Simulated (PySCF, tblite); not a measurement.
# C5H13BN2Si: geometry, infrared bands and NMR shifts

Aim: predict the infrared bands and NMR shifts of C5H13BN2Si (`C=CC[Si@H]1NBCCN1`).

Computed with tblite 0.8.0 and PySCF 2.14.0, with density-fitted response routines of our own, on a single molecule in the gas phase. Atoms count from 0, in the outputs and in this text.

### Step 1. The starting structure

22 atoms, charge 0, multiplicity 1; geometry from: force field or distance geometry start.

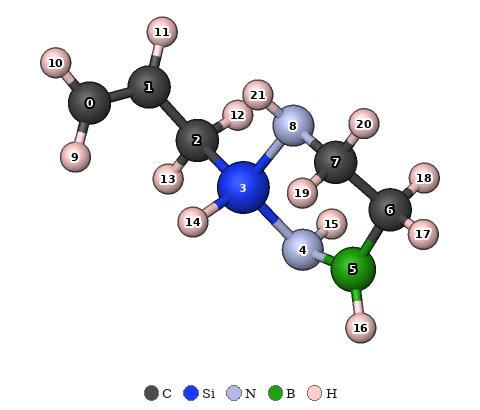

As it starts; carbon dark grey, silicon blue, nitrogen light blue, boron green, hydrogen pink, atoms numbered.

### Step 2. Relaxing the molecule with GFN2-xTB

The job: settings as JSON, then the geometry in Å.

```
{"job": {"kind": "relax", "xc": "GFN2-xTB", "basis": "xTB"}, "charge": 0, "multiplicity": 1}
C      3.412500     0.812700    -0.705600
C      2.841500    -0.152300     0.013600
C      1.807500    -1.072400    -0.541900
Si     0.169300    -0.159600    -0.773500
N     -1.067400    -1.297900    -1.397600
B     -2.430700    -0.651000    -1.159700
C     -2.781500    -0.042900     0.278300
C     -1.745900     1.024300     0.691400
N     -0.401600     0.446000     0.828500
H      3.097500     0.984900    -1.729200
H      4.167700     1.446300    -0.271200
H      3.180800    -0.317700     1.044900
H      1.627000    -1.914100     0.163100
H      2.137900    -1.479400    -1.524200
H      0.337800     0.965500    -1.696000
H     -1.030400    -2.151200    -0.795500
H     -3.175000    -0.500900    -2.054100
H     -3.794200     0.406600     0.241400
H     -2.792500    -0.863100     1.036800
H     -1.746100     1.861900    -0.038900
H     -2.064300     1.448800     1.671900
H      0.239900     1.224800     1.105800
```

Command:

```sh
$ OMP_NUM_THREADS=1 python probes_run.py task.json out
```

One launch serves the whole session: the jobs run in the order shown.

Standard output:

```text
step      E/eV     max force
  0    -711.03610    2.009
  1    -711.23283    1.337
  2    -711.34030    0.803
  3    -711.37807    0.611
  4    -711.41016    0.361
  5    -711.43061    0.372
  6    -711.45669    0.444
  7    -711.48201    0.410
  8    -711.49843    0.259
  9    -711.50696    0.223
 10    -711.51525    0.244
 11    -711.52524    0.303
 12    -711.53637    0.326
 13    -711.54736    0.261
 14    -711.55870    0.330
 15    -711.57321    0.470
 16    -711.59947    0.887
 17    -711.63609    1.333
 18    -711.69772    0.991
 19    -711.70157    2.302
 20    -711.82035    0.984
 21    -711.87182    0.492
 22    -711.90503    1.019
 23    -711.93737    0.479
 24    -711.98269    0.525
 25    -712.00838    0.632
 26    -712.04844    0.657
 27    -712.08177    0.566
 28    -712.12699    0.464
 29    -712.16312    0.426
 30    -712.18256    0.523
 31    -712.20002    0.354
 32    -712.21251    0.346
 33    -712.23381    0.252
 34    -712.24983    0.316
 35    -712.27377    0.380
 36    -712.29271    0.357
 37    -712.31162    0.314
 38    -712.32195    0.225
 39    -712.33274    0.253
 40    -712.34189    0.286
 41    -712.35157    0.327
 42    -712.36028    0.228
 43    -712.36706    0.210
 44    -712.37343    0.187
 45    -712.37918    0.162
 46    -712.38340    0.134
 47    -712.38705    0.139
 48    -712.39053    0.138
 49    -712.39319    0.137
 50    -712.39485    0.115
 51    -712.39618    0.068
 52    -712.39735    0.063
 53    -712.39833    0.073
 54    -712.39920    0.087
 55    -712.40023    0.099
 56    -712.40155    0.106
 57    -712.40304    0.090
 58    -712.40443    0.096
 59    -712.40565    0.074
 60    -712.40667    0.051
 61    -712.40749    0.056
 62    -712.40821    0.054
 63    -712.40891    0.052
 64    -712.40966    0.045
 65    -712.41046    0.047
 66    -712.41117    0.052
 67    -712.41186    0.075
 68    -712.41275    0.089
 69    -712.41405    0.082
 70    -712.41570    0.076
 71    -712.41739    0.077
 72    -712.41876    0.084
 73    -712.42004    0.097
 74    -712.42180    0.108
 75    -712.42456    0.103
 76    -712.42785    0.148
 77    -712.43056    0.202
 78    -712.43241    0.177
 79    -712.43413    0.093
 80    -712.43527    0.067
 81    -712.43638    0.061
 82    -712.43753    0.054
 83    -712.43825    0.054
 84    -712.43903    0.048
 85    -712.43965    0.043
 86    -712.44011    0.045
 87    -712.44047    0.042
 88    -712.44083    0.037
 89    -712.44116    0.039
 90    -712.44144    0.032
 91    -712.44164    0.042
 92    -712.44181    0.029
 93    -712.44202    0.031
 94    -712.44226    0.033
 95    -712.44249    0.033
 96    -712.44269    0.036
 97    -712.44288    0.028
 98    -712.44307    0.028
 99    -712.44326    0.029
100    -712.44344    0.033
101    -712.44364    0.039
102    -712.44389    0.034
103    -712.44419    0.039
104    -712.44449    0.035
105    -712.44474    0.029
106    -712.44496    0.036
107    -712.44525    0.044
108    -712.44565    0.046
109    -712.44610    0.061
110    -712.44641    0.041
111    -712.44655    0.042
112    -712.44674    0.028
113    -712.44687    0.025
114    -712.44701    0.028
115    -712.44707    0.024
116    -712.44712    0.019
117    -712.44717    0.019
118    -712.44725    0.025
119    -712.44734    0.028
120    -712.44741    0.024
121    -712.44747    0.022
122    -712.44753    0.023
123    -712.44762    0.035
124    -712.44773    0.039
125    -712.44781    0.025
126    -712.44784    0.012
127    -712.44786    0.009
```

Step by step: (not every step is listed)

```csv
step,energy from step 0 (eV),largest force (eV/Å)
0,0.0000,2.0089
1,-0.1967,1.3366
2,-0.3042,0.8030
3,-0.3420,0.6105
4,-0.3741,0.3606
5,-0.3945,0.3719
6,-0.4206,0.4441
7,-0.4459,0.4100
8,-0.4623,0.2594
19,-0.6655,2.3016
30,-1.1465,0.5232
41,-1.3155,0.3268
52,-1.3612,0.0626
63,-1.3728,0.0524
74,-1.3857,0.1076
85,-1.4035,0.0428
96,-1.4066,0.0363
107,-1.4091,0.0442
118,-1.4112,0.0247
122,-1.4114,0.0229
123,-1.4115,0.0345
124,-1.4116,0.0393
125,-1.4117,0.0252
126,-1.4117,0.0118
127,-1.4118,0.0093
```

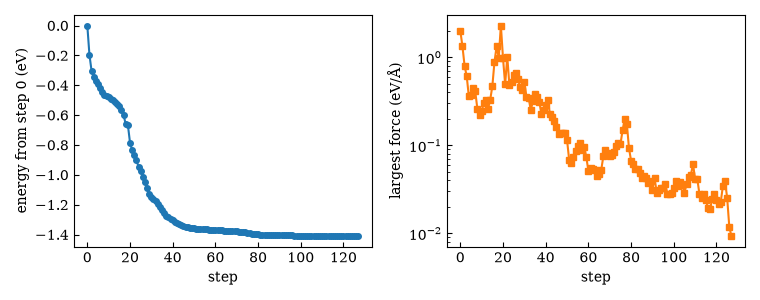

Energy and largest force along the relaxation.

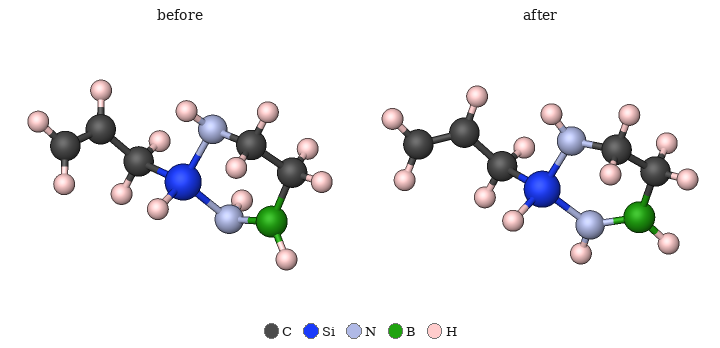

Before and after, at one scale.

Distances of close pairs at the start and the end, largest changes first:

```csv
bond,before (Å),after (Å),change (Å)
N4–B5,1.528,1.392,-0.135
Si3–N8,1.805,1.712,-0.093
Si3–N4,1.793,1.745,-0.048
N8–H21,1.046,1.008,-0.038
N4–H15,1.045,1.008,-0.037
C2–H13,1.113,1.089,-0.025
C2–H12,1.113,1.090,-0.023
C6–H18,1.117,1.094,-0.023
```

The next job starts from the end point, and lists it.

### Step 3. Infrared spectrum with GFN2-xTB

The job: settings as JSON, then the geometry in Å.

```
{"job": {"kind": "ir", "xc": "GFN2-xTB", "basis": "xTB"}, "charge": 0, "multiplicity": 1}
C      3.797175     0.440963    -0.609566
C      2.766270    -0.059122     0.048492
C      1.708132    -0.910459    -0.547667
Si     0.138883     0.118217    -0.875187
N     -1.176945    -0.873060    -1.449824
B     -2.446713    -0.944849    -0.882976
C     -2.765353    -0.116365     0.434720
C     -1.869533     1.092460     0.703363
N     -0.464323     0.729137     0.606264
H      3.956570     0.226949    -1.653917
H      4.525942     1.077742    -0.137411
H      2.632893     0.174068     1.097015
H      1.476758    -1.738068     0.122239
H      2.055407    -1.326395    -1.492058
H      0.413375     1.105690    -1.942702
H     -0.988874    -1.433146    -2.266858
H     -3.257259    -1.655421    -1.352226
H     -3.802964     0.223754     0.452620
H     -2.663376    -0.809407     1.275508
H     -2.119148     1.889621    -0.010685
H     -2.055909     1.477901     1.711076
H      0.128582     1.329175     1.157948
```

Standard output:

```text
mode    cm-1     km/mol
  1      32.1      0.46
  2      53.2      0.42
  3      88.0      0.01
  4     113.8      0.66
  5     183.0      2.20
  6     191.5      1.97
  7     231.0      1.08
  8     271.7      8.15
  9     323.6      9.52
 10     394.1     29.58
 11     413.4      3.49
 12     478.5     57.05
 13     515.3      1.86
 14     591.4     16.92
 15     626.1     28.72
 16     649.9     79.03
 17     704.3    120.25
 18     722.5     34.08
 19     751.2     84.85
 20     783.2     64.66
 21     798.1    143.96
 22     818.8     40.18
 23     844.5     57.46
 24     859.1    116.73
 25     876.0     15.23
 26     960.1     25.50
 27     974.2     29.91
 28    1021.4      4.31
 29    1024.5     25.12
 30    1051.0     25.79
 31    1055.8     50.69
 32    1145.3     30.68
 33    1179.5     14.45
 34    1183.9     84.96
 35    1201.2      7.45
 36    1216.2     21.89
 37    1244.6     73.04
 38    1290.7     29.66
 39    1299.2     22.36
 40    1325.5     31.04
 41    1362.1    236.05
 42    1377.3    295.79
 43    1415.6      8.20
 44    1465.8      2.44
 45    1470.5      1.56
 46    1498.1      1.41
 47    1711.5     45.47
 48    2119.2    342.83
 49    2581.6    246.73
 50    2862.5     76.15
 51    2928.3     74.56
 52    2947.4     49.58
 53    2979.5     69.74
 54    2985.1     32.38
 55    3002.5     33.90
 56    3050.4     51.05
 57    3095.9     28.20
 58    3120.4     65.97
 59    3452.1      8.20
 60    3454.6      1.53
```

The strongest bands and the atoms that carry them (share of the mass-weighted mode):

```csv
cm⁻¹,km/mol,atoms
704,120.2,H14 74 %
798,144.0,"Si3 20 %, H13 15 %, C2 14 %, H14 12 %"
859,116.7,"Si3 31 %, N8 15 %, C7 13 %"
1184,85.0,"H12 35 %, C2 27 %, C1 16 %"
1362,236.1,"B5 18 %, H20 15 %, H19 14 %, N4 14 %"
1377,295.8,"B5 33 %, N4 23 %, H20 15 %, H19 11 %"
2119,342.8,H14 97 %
2582,246.7,H16 92 %
```

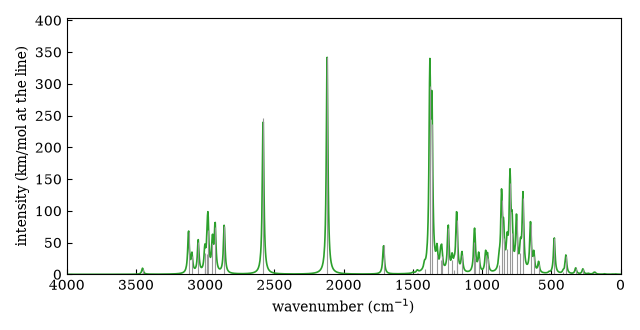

The infrared spectrum from these modes, unscaled. Lines are broadened to a width of 14 cm⁻¹ (Lorentzian).

### Step 4. NMR shieldings: PBE0/pcSseg-1

Same as in step 3 but for these lines:

```diff
@@ -1,2 +1,2 @@
-{"job": {"kind": "ir", "xc": "GFN2-xTB", "basis": "xTB"}, "charge": 0, "multiplicity": 1}
+{"job": {"kind": "nmr", "xc": "PBE0", "basis": "pcSseg-1"}, "charge": 0, "multiplicity": 1}
 C      3.797175     0.440963    -0.609566
```

Method: GIAO PBE0/pcSseg-1 NMR shielding, non-relativistic, gas phase.

Standard output:

```text
coarse grid: 18328 points
cycle   1  E = -621.5584832135  dE =  1.077e+00  |g| = 6.329e-01  |ddm| = 4.190e+00
cycle   2  E = -621.5190246820  dE =  3.946e-02  |g| = 7.722e-01  |ddm| = 1.265e+00
cycle   3  E = -621.6549940421  dE = -1.360e-01  |g| = 8.661e-02  |ddm| = 7.722e-01
cycle   4  E = -621.6564243813  dE = -1.430e-03  |g| = 3.538e-02  |ddm| = 1.070e-01
cycle   5  E = -621.6567200093  dE = -2.956e-04  |g| = 5.074e-03  |ddm| = 3.231e-02
cycle   6  E = -621.6567248951  dE = -4.886e-06  |g| = 2.210e-03  |ddm| = 5.841e-03
final grid: 171000 points
cycle   7  E = -621.7041665048  dE = -4.378e-05  |g| = 1.032e-02  |ddm| = 2.967e-02
cycle   8  E = -621.7041537055  dE =  1.280e-05  |g| = 1.282e-02  |ddm| = 2.200e-02
cycle   9  E = -621.7041929467  dE = -3.924e-05  |g| = 1.126e-03  |ddm| = 1.237e-02
cycle  10  E = -621.7041932126  dE = -2.659e-07  |g| = 2.995e-04  |ddm| = 1.276e-03
cycle  11  E = -621.7041932313  dE = -1.868e-08  |g| = 5.842e-05  |ddm| = 2.715e-04
cycle  12  E = -621.7041932318  dE = -5.325e-10  |g| = 3.483e-05  |ddm| = 7.973e-05
cycle  13  E = -621.7041932321  dE = -3.006e-10  |g| = 6.945e-06  |ddm| = 3.137e-05
converged SCF energy = -621.7041932321

GIAO shielding tensors (ppm)
atom      isotropic    diamagn.    paramagn.     s11        s22        s33       span
  0 C       66.231     252.098    -185.867    -45.542     87.684    156.551    202.093
  1 C       47.407     257.530    -210.123    -74.646     52.512    164.354    239.001
  2 C      156.108     255.814     -99.706    138.631    158.077    171.616     32.984
  3 Si     372.553     883.258    -510.705    340.433    368.417    408.808     68.375
  4 N      138.594     326.332    -187.738     27.374    157.867    230.541    203.167
  5 B       55.204     191.751    -136.546     12.732     35.829    117.052    104.321
  6 C      162.241     249.606     -87.366    145.174    166.598    174.951     29.777
  7 C      144.861     241.875     -97.015    124.793    141.644    168.145     43.353
  8 N      236.012     326.352     -90.341    210.565    237.946    259.524     48.960
  9 H       26.408      30.605      -4.197     22.936     25.515     30.774      7.837
 10 H       26.502      28.462      -1.961     23.341     25.514     30.651      7.311
 11 H       25.691      33.361      -7.671     23.332     24.293     29.446      6.114
 12 H       29.856      33.514      -3.658     26.652     28.664     34.253      7.601
 13 H       30.091      33.017      -2.926     26.176     29.737     34.359      8.183
 14 H       26.409      31.404      -4.995     23.505     24.395     31.327      7.822
 15 H       27.400      30.970      -3.570     22.703     26.362     33.136     10.434
 16 H       26.253      28.698      -2.445     25.278     26.391     27.089      1.811
 17 H       30.528      28.342       2.186     25.979     28.222     37.384     11.405
 18 H       30.491      30.498      -0.008     26.925     28.672     35.875      8.950
 19 H       28.435      29.692      -1.256     22.932     27.923     34.450     11.518
 20 H       28.566      29.446      -0.879     22.843     28.014     34.842     11.998
 21 H       30.992      36.208      -5.216     21.608     30.100     41.268     19.659
```

Run time: 88 s. Hardware: 1 thread of Arm Neoverse N1, shared host; peak memory 1 GiB.

Shifts follow as δ = σ(reference) − σ, with reference shieldings (ppm) from runs at the same level and on the same kind of geometry: ¹H TMS 31.72, ¹³C TMS 186.9, ²⁹Si TMS 349.2, ¹⁵N NH3 267.7, ¹¹B BF3·OEt2 100.1. The references are single molecules in the gas phase, so shifts against H2O, NH3, PH3, H3PO4 or CFCl3 are not on the usual liquid scales and can be off by tens of ppm.

```csv
atoms,environment,σ (ppm),δ (ppm),δ scaled to CDCl3
C1,alkene CH,47.4,139.5,134.3
C0,terminal =CH2 carbon,66.2,120.7,115.9
C7,sp3 CH2 bonded to N,144.9,42.1,39.1
C2,allylic sp3 CH2 bonded to Si,156.1,30.8,28.2
C6,sp3 CH2 bonded to B,162.2,24.7,22.2
H11,hydrogen on an alkene CH,25.69,6.03,5.79
H16,"hydrogen on a boron bonded to C, N, in a 6-membered ring",26.25,5.46,–
H9,hydrogen on a terminal =CH2 carbon,26.41,5.31,5.11
H14,"hydrogen on a silicon bonded to C, 2 N, in a 6-membered ring",26.41,5.31,–
H10,hydrogen on a terminal =CH2 carbon,26.50,5.22,5.02
H15,"hydrogen on a nitrogen bonded to B, Si, in a 6-membered ring",27.40,4.32,–
H19,hydrogen on an sp3 CH2 bonded to N,28.44,3.28,3.20
H20,hydrogen on an sp3 CH2 bonded to N,28.57,3.15,3.08
H12,hydrogen on an allylic sp3 CH2 bonded to Si,29.86,1.86,1.86
H13,hydrogen on an allylic sp3 CH2 bonded to Si,30.09,1.63,1.64
H18,hydrogen on an sp3 CH2 bonded to B,30.49,1.23,1.26
H17,hydrogen on an sp3 CH2 bonded to B,30.53,1.19,1.23
H21,"hydrogen on a nitrogen bonded to C, Si, in a 6-membered ring",30.99,0.73,–
Si3,"silicon bonded to C, 2 N, H, in a 6-membered ring",372.6,-23.4,–
N4,"nitrogen bonded to B, Si, H, in a 6-membered ring",138.6,129.1,–
N8,"nitrogen bonded to C, Si, H, in a 6-membered ring",236.0,31.7,–
B5,"boron bonded to C, N, H, in a 6-membered ring",55.2,44.9,–
```

The scaled column applies a straight-line fit of computed shieldings to shifts measured in CDCl3 (root-mean-square error 0.16 ppm for H, 1.9 ppm for C).

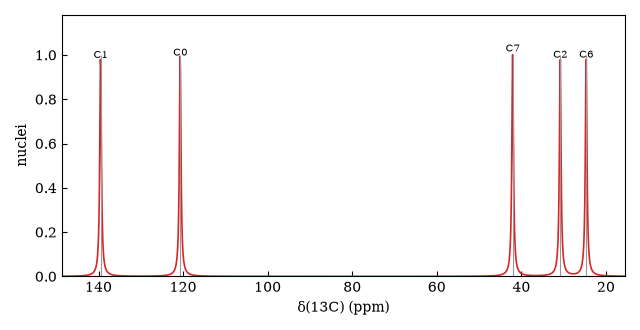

¹³C lines at the computed shifts, without couplings. Lines are broadened to a width of 0.46 ppm (Lorentzian).

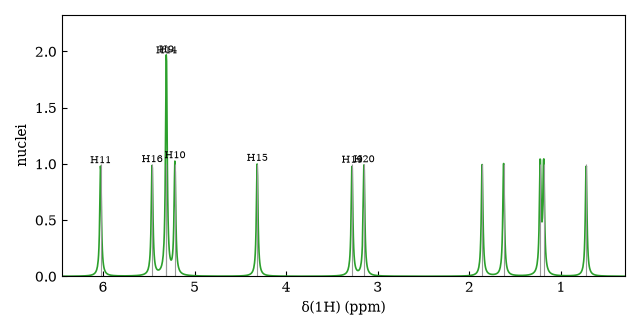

¹H lines at the computed shifts, without couplings. Lines are broadened to a width of 0.02 ppm (Lorentzian).

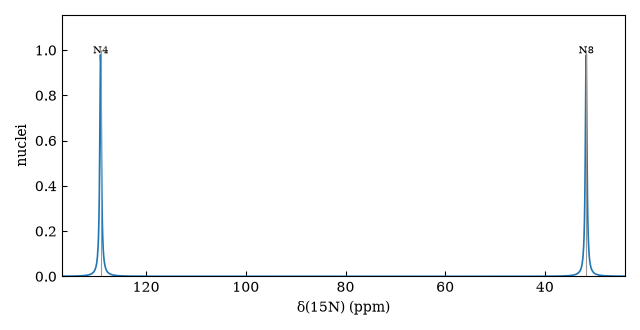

¹⁵N lines at the computed shifts, without couplings. Lines are broadened to a width of 0.39 ppm (Lorentzian).

Charges from the same density, by scheme (e):

```csv
atoms,Mulliken,IAO,Hirshfeld,ESP fit
C0,-0.15,-0.34,-0.12,-0.56
C1,-0.28,-0.13,-0.04,0.05
C2,-0.48,-0.56,-0.16,-0.55
Si3,1.02,1.17,0.43,0.75
N4,-0.66,-0.65,-0.26,-0.70
B5,0.34,0.13,0.14,0.40
C6,-0.45,-0.41,-0.15,-0.19
C7,-0.03,-0.13,-0.02,0.14
N8,-0.67,-0.69,-0.25,-0.68
```

ESP fit charges:

C0 -0.56; C1 0.05; C2 -0.55; Si3 0.75; N4 -0.70; B5 0.40; C6 -0.19; C7 0.14; N8 -0.68; H9 0.22; H10 0.20; H11 0.11; H12 0.17; H13 0.18; H14 -0.15; H15 0.33; H16 -0.17; H17 0.02; H18 0.06; H19 0.01; H20 0.04; H21 0.32

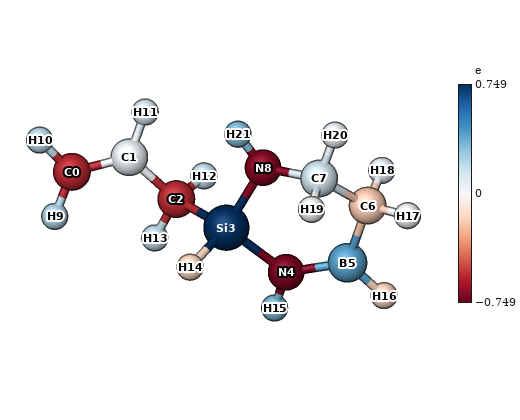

ESP fit charges, as colours on the atoms.

Mayer bond orders: C0–C1 1.96, C1–C2 1.05, C2–Si3 0.87, Si3–N4 0.88, N4–B5 1.32, B5–C6 0.97, C6–C7 1.05, C7–N8 0.96, N8–Si3 1.02.

Ring of atoms Si3, N4, B5, C6, C7, N8: NICS(0) -0.7, NICS(1) -0.9, NICS(1)zz 3.8 ppm (means of both faces).

### Step 5. Results

| quantity | value |
| --- | --- |
| strongest single infrared mode (GFN2-xTB) | 2119 cm⁻¹, 343 km/mol |
| zero-point energy (GFN2-xTB) | 112.0 kcal/mol |
| ¹³C shifts against TMS (PBE0/pcSseg-1) | 139.5, 120.7, 42.1, 30.8, 24.7 ppm |
| ¹H shifts against TMS (PBE0/pcSseg-1) | 6.03, 5.46, 5.31, 5.31, 5.22, 4.32, 3.28, 3.15, 1.86, 1.63, 1.23, 1.19, 0.73 ppm |
| ²⁹Si shifts against TMS (PBE0/pcSseg-1) | -23.4 ppm |
| ¹⁵N shifts against NH3 (PBE0/pcSseg-1) | 129.1, 31.7 ppm |
| ¹¹B shifts against BF3·OEt2 (PBE0/pcSseg-1) | 44.9 ppm |

The optimisation took 127 steps and gained 1.412 eV; among the close pairs (by a distance rule), N4–B5 changed most, from 1.528 to 1.392 Å. All 60 modes are real, so the xTB geometry is a minimum. The strongest single mode, at 2119 cm⁻¹, moves mainly H14. GFN2-xTB is a fitted tight-binding method: band positions and strengths are rough. Its intensities can rank the bands wrongly. The most deshielded carbon is C1 (alkene CH), at 139.5 ppm: the olefinic region. H11 (hydrogen on an alkene CH) lies farthest downfield among hydrogen, at 6.03 ppm; a vinylic proton, deshielded by the sp2 carbon and the C=C anisotropy. At PBE0/pcSseg-1: Shielding is most anisotropic at C1 (span 239 ppm, paramagnetic term -210 ppm).
